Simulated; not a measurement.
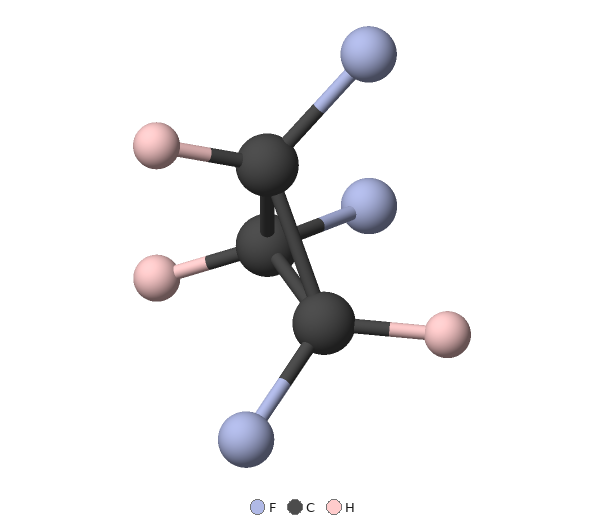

Source: calculation with the program.

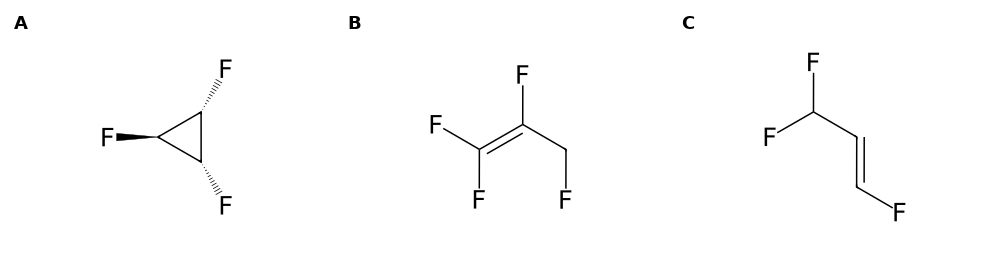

Which structural formula matches the 3D model?

A, `F[C@H]1[C@H](F)[C@H]1F`.

Timing: 3 timed runs behind this (inputs of 9 atoms) took 6.5 to 17 s of wall time each, on 4 threads of Arm Neoverse V1 or Arm Neoverse V2. The hosts were shared with other jobs. The program was a development build.
